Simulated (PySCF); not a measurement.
**NMR shielding calculation, with input and output: C₆H₆O₃**

- system: C₆H₆O₃
- method: GIAO PBE0/pcSseg-1 NMR shielding, non-relativistic, gas phase (PySCF 2.14.0)

The geometry comes from this level: GFN2-xTB. Figures and captions count atoms from 1; the log counts them from 0 in places.

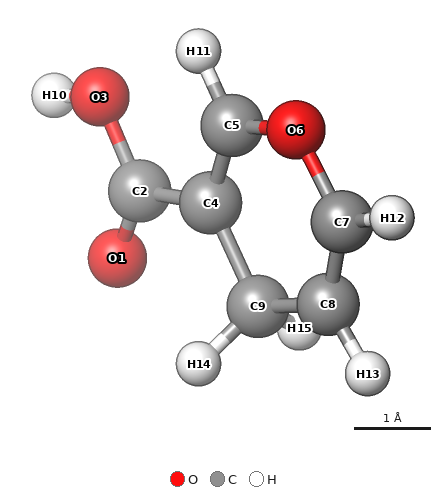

The input geometry (ball-and-stick view, seen at a tilt; atoms are numbered from 1 in the order of the input). Bond lengths as drawn: C–C 1.32 to 1.51 Å, C–H 1.08 to 1.10 Å, C–O 1.21 to 1.37 Å and H–O 0.97 Å.

## Summary

| quantity | value |
| --- | --- |
| outcome | converged |
| total energy | −457.347297 hartree |
| HOMO | −6.65 eV |
| LUMO | −1.24 eV |
| dipole moment | 1.51 D |
| isotropic shielding, O | −94.8 to 157.8 ppm |
| isotropic shielding, C | 16.0 to 163.1 ppm |
| isotropic shielding, H | 24.1 to 28.7 ppm |
| hardware | 1 CPU thread, shared host |
| wall time | 30 s |
| peak memory | 0.82 GiB |

## Input
```
{"job": {"kind": "nmr", "xc": "PBE0", "basis": "pcSseg-1"}, "charge": 0, "multiplicity": 1}
O      2.158378    -1.679228    -0.373045
C      1.869632    -0.561483    -0.016903
O      2.810304     0.322143     0.375951
C      0.504029    -0.039043     0.032529
C      0.246248     1.212481     0.433222
O     -0.973153     1.768737     0.507818
C     -2.030426     0.971751     0.138512
C     -1.921200    -0.279532    -0.276060
C     -0.598994    -0.980161    -0.391271
H      3.682041    -0.098587     0.313206
H      1.025339     1.896607     0.736276
H     -2.963082     1.505400     0.232504
H     -2.804764    -0.833714    -0.547334
H     -0.426642    -1.316378    -1.420216
H     -0.582124    -1.881003     0.232899
```

The first line tells a small driver script what to run in PySCF; the rest is the geometry in Å.

Launched with:
```bash
OMP_NUM_THREADS=1 python <driver script> task.json out
```

## The program's output
```
coarse grid: 13496 points
cycle   1  E = -457.0834883114  dE =  1.847e+00  |g| = 9.824e-01  |ddm| = 3.786e+00
cycle   2  E = -456.7207024680  dE =  3.628e-01  |g| = 1.694e+00  |ddm| = 2.442e+00
cycle   3  E = -457.2428005059  dE = -5.221e-01  |g| = 3.270e-01  |ddm| = 1.838e+00
cycle   4  E = -457.2619061484  dE = -1.911e-02  |g| = 9.060e-02  |ddm| = 3.089e-01
cycle   5  E = -457.2631672762  dE = -1.261e-03  |g| = 2.481e-02  |ddm| = 6.867e-02
cycle   6  E = -457.2632789467  dE = -1.117e-04  |g| = 1.172e-02  |ddm| = 3.060e-02
cycle   7  E = -457.2633095502  dE = -3.060e-05  |g| = 3.426e-03  |ddm| = 1.265e-02
cycle   8  E = -457.2633121231  dE = -2.573e-06  |g| = 8.396e-04  |ddm| = 3.603e-03
final grid: 133104 points
cycle   9  E = -457.3472603539  dE = -2.213e-05  |g| = 1.406e-02  |ddm| = 2.995e-02
cycle  10  E = -457.3471952817  dE =  6.507e-05  |g| = 2.359e-02  |ddm| = 2.928e-02
cycle  11  E = -457.3472950467  dE = -9.977e-05  |g| = 2.902e-03  |ddm| = 2.001e-02
cycle  12  E = -457.3472967526  dE = -1.706e-06  |g| = 3.434e-04  |ddm| = 2.339e-03
cycle  13  E = -457.3472967694  dE = -1.683e-08  |g| = 1.494e-04  |ddm| = 3.198e-04
cycle  14  E = -457.3472967738  dE = -4.371e-09  |g| = 4.758e-05  |ddm| = 1.584e-04
cycle  15  E = -457.3472967742  dE = -3.974e-10  |g| = 2.214e-05  |ddm| = 6.389e-05
```

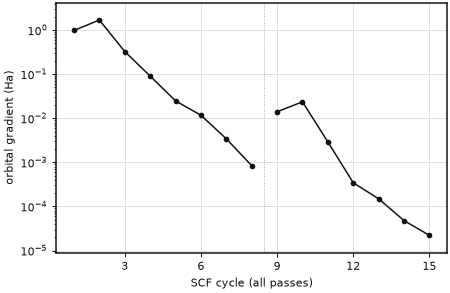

Convergence of the self-consistent field: orbital gradient against the SCF cycle. The dotted line marks the change from a coarse to the final integration grid. The first 8 cycles use a coarse grid, the final grid takes over at cycle 9, and the field converges after 15 cycles in all.

```
converged SCF energy = -457.3472967742

GIAO shielding tensors (ppm)
atom      isotropic    diamagn.    paramagn.     s11        s22        s33       span
  0 O      -94.797     402.429    -497.226   -351.229   -213.286    280.125    631.354
  1 C       15.988     245.911    -229.924    -84.286     54.059     78.189    162.475
  2 O      144.856     391.679    -246.822     -1.130    159.075    276.624    277.753
  3 C       79.079     264.130    -185.051     -3.808     93.890    147.155    150.962
  4 C       26.749     249.580    -222.831    -75.616     46.391    109.471    185.087
  5 O      157.754     395.177    -237.423     48.199     81.043    344.019    295.820
  6 C       40.695     248.812    -208.116    -60.321     74.228    108.179    168.500
  7 C       74.448     257.626    -183.179    -28.628     90.713    161.258    189.886
  8 C      163.107     241.612     -78.505    147.776    162.604    178.942     31.165
  9 H       25.872      29.023      -3.151     20.420     22.779     34.417     13.997
 10 H       24.066      30.421      -6.355     20.836     23.814     27.548      6.712
 11 H       25.233      28.431      -3.198     22.699     25.371     27.630      4.931
 12 H       26.461      29.816      -3.355     24.677     26.897     27.808      3.131
 13 H       28.698      29.483      -0.784     24.432     27.593     34.069      9.637
 14 H       28.704      29.486      -0.782     24.437     27.603     34.071      9.634
```

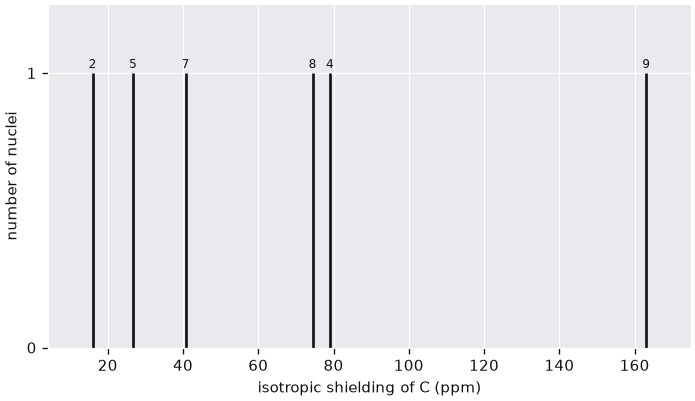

Isotropic shieldings of the carbon nuclei in this fixed geometry, labelled by atom number; shielding grows to the right, so chemical shift grows to the left. The least shielded is C2 (16.0 ppm), the most shielded C9 (163.1 ppm).

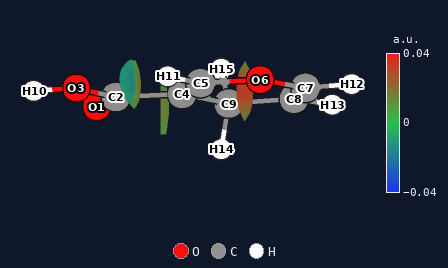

Non-covalent interaction (NCI) plot: the surface where the reduced density gradient is 0.6, for densities under 0.05 a.u., coloured by sign(λ₂)ρ; seen from the side.

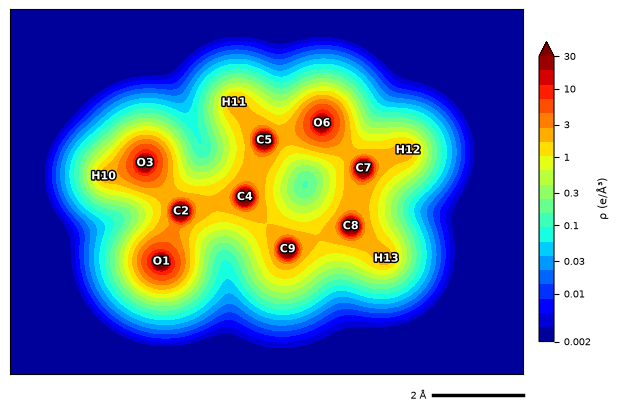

Total electron density on the plane of atoms C5, O6 and C7. C–C (1.32 Å): ρ is about 2.3 e/Å³ halfway. C–O (1.34 Å): ρ is about 2.4 e/Å³ halfway. C–C (1.46 Å): ρ is about 1.9 e/Å³ halfway.

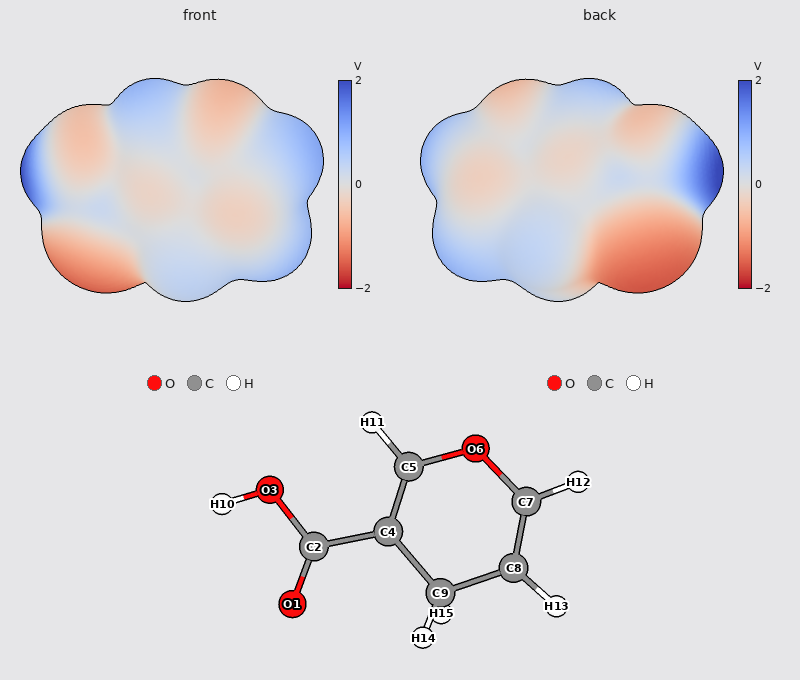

The electrostatic potential painted on the density surface at 0.001 e/bohr³, seen at a tilt and from behind; the colour scale runs from red (negative) to blue (positive). The bare structure is drawn below in the same view. A positive charge is drawn to the negative regions and a negative charge to the positive ones.

Hardware used: one thread of Arm Neoverse V1. The machine was shared with other jobs.
